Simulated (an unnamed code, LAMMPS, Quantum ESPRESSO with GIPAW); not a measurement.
# Si4Al6Ca2Na4O21: predicting 29Si and 23Na parameters site by site

The model is an aluminosilicate glass of 37 atoms, Si4Al6Ca2Na4O21, relaxed by DFT.

```xyz
37
Lattice="7.8255 -0.0193 0.2301 -0.0193 8.3348 -0.1034 0.2301 -0.1034 7.9022" Properties=species:S:1:pos:R:3 pbc="T T T"
Si    2.6674    8.0335    5.2630
Si    7.6409    4.7967    4.3686
Si    5.9657    8.0585    1.1380
Si    7.6478    4.4584    1.3507
Al    2.2066    2.5974    4.2820
Al    4.5458    1.2886    7.1470
Al    4.8474    5.0671    0.5535
Al    5.1342    3.6719    5.6400
Al    2.4613    2.9814    1.1649
Al    0.2973    6.6719    6.6782
Ca    3.9968    5.4858    3.3163
Ca    0.2501    1.8802    6.8204
Na    5.3204    2.2433    2.6285
Na    6.1545    8.0398    4.6348
Na    1.2517    8.3037    2.4895
Na    2.6023    4.8616    6.7058
O     6.0881    4.0004    1.2684
O     2.5007    2.0747    2.6490
O     0.6905    3.1199    0.8421
O     3.5979    3.5757    4.7450
O     7.6021    6.1691    5.2713
O     2.7707    7.1785    3.8981
O     0.2664    5.1449    2.5752
O     1.9519    7.2075    6.4851
O     4.9310    4.9945    6.7484
O     3.3499    4.5221    1.3649
O     3.1312    2.2617    7.4912
O     6.1000    4.2424    4.2499
O     6.7441    0.2133    2.5803
O     5.2354    6.5920    1.3814
O     7.2068    7.9677    7.6609
O     1.7269    1.0782    5.1392
O     0.4430    5.3596    7.7994
O     5.8699    2.2166    6.3369
O     4.1925    0.1262    5.8560
O     0.8109    3.6608    4.7839
O     4.8519    0.8259    0.8145
```

Atoms are numbered through the whole cell, in this order.

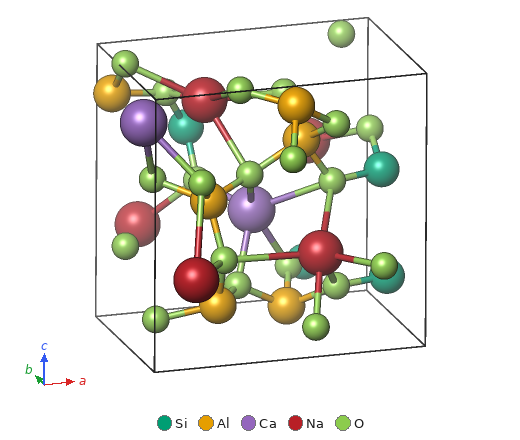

The relaxed model (silicon teal, aluminium orange, calcium purple, sodium red, oxygen green). Bonds to atoms that aren't drawn are left out. Some periodic images of atoms are drawn too.

```csv
atom,surroundings,further,mean bond (Å),bridge angle (°)
Si1,Q3,next 3 Al,1.647,127
Si2,Q4,"next 3 Al, 1 Si",1.650,133
Si3,Q3,next 3 Al,1.655,134
Si4,Q4,"next 3 Al, 1 Si",1.636,134
Na13,Na[5],-,2.539,-
Na14,Na[4],-,2.511,-
Na15,Na[4],-,2.498,-
Na16,Na[7],-,2.604,-
```

Q: Estimate the NMR parameters of these atoms (PBE; GIPAW shieldings, PAW field gradients).

To turn shieldings into shifts, lines fitted to measured solids are used. 29Si: δ = (307.6 − σ) / 1.246, zero at TMS, fitted to 11 measured sites in Al2Si2O5(OH)4, Al2SiO5, BaSiO3, Li2Si2O5, LiAlSi2O6, Mg3Si4O10(OH)2, Na2Si2O5, SiO2 and SrLi2SiO4 and others, with a scatter of 1.4 ppm (standard error over the points kept); 23Na: δ = (558.5 − σ) / 1.367, zero at aqueous Na+, fitted to 5 measured sites in Na2S, Na2Si2O5, NaCl, NaF and NaOH, with a scatter of 2.9 ppm (standard error over the points kept). Those crystals were relaxed in atoms and cell by the unnamed code on the PAW set used for this model (soft_1). The σ that goes into the lines is σ_iso plus the shape term of a spherical sample, 7.4 ppm here. No line is used for 43Ca: fewer than four measured compounds were at hand. The silicon line rests on four-coordinate oxides alone. Of the shifts, some of 23Na (fitted from 7.17 to 49.8 ppm) lie beyond the fitted range, where the error can exceed the scatter.

σ_iso holds no macroscopic shape term. C_Q is for 23Na.

| atom | σ_iso (ppm) | span (ppm) | δ_iso (ppm) | C_Q (MHz) | η_Q |
| --- | --- | --- | --- | --- | --- |
| Si1 | 397.2 | 69.4 | -77.8 | - | - |
| Si2 | 406.6 | 35.3 | -85.3 | - | - |
| Si3 | 398.3 | 100.4 | -78.7 | - | - |
| Si4 | 407.3 | 27.0 | -85.9 | - | - |
| Na13 | 548.0 | 22.8 | 2.3 | -2.25 | 0.16 |
| Na14 | 543.8 | 53.7 | 5.4 | 5.65 | 0.80 |
| Na15 | 554.4 | 46.1 | -2.4 | 4.64 | 0.91 |
| Na16 | 538.4 | 29.4 | 9.3 | -3.05 | 0.63 |

The mean 29Si shift falls with the number of bridging anions, by 7 ppm per bridge from Q3 to Q4, the order on which Qn assignments rest, though with so few atoms angles weigh in as well. A cell this small, quenched at 20 K/ps, samples local units but gives no reliable shares of them. Strain and the lack of motion tend to raise the couplings of tetrahedral and modifier sites above measured ones. The response used a single k-point, (¼, ¼, ¼). In tests on three oxide cells of about 25 atoms that left errors of 1 to 3.5 ppm on Si and Al, under 1 ppm on B, Li and H and 5 to 12 ppm on O (r.m.s., against a shifted 2×2×2 mesh); other nuclei were not tested. Spans missed by up to 10 ppm on Si and Al and by tens of ppm on O, so none are given for anions.

Measured cost of this study's runs, whether or not they are used above (PBE, Na4Ca2Al6Si4O21, 37 atoms), on shared hosts:

| program | run | k-mesh | cutoff | hardware | wall time |
| --- | --- | --- | --- | --- | --- |
| unnamed code | SCF and fields at the nuclei | 2×2×2 | 420 eV | 4 threads of Arm Neoverse V1 | 21 s |

Each time is that of one step. Some steps read the files of earlier runs, which need not all be listed here.

[Logs are printed without paths, hosts, clocks, repeated set-up lines and the standing remarks that a program may print on its own settings, such as how far it seeks lower states.]

[Hosts, paths, dates, database ids (printed as entryN), source tags and the programs' standing remarks are cut or masked in the printed files.]

[Where a shifted k mesh is named, it is that of the shielding runs; field gradients and relaxations by the unnamed code can have run on the unshifted mesh.]

[This study's Quantum ESPRESSO runs used a patched development version (8.0dev).]
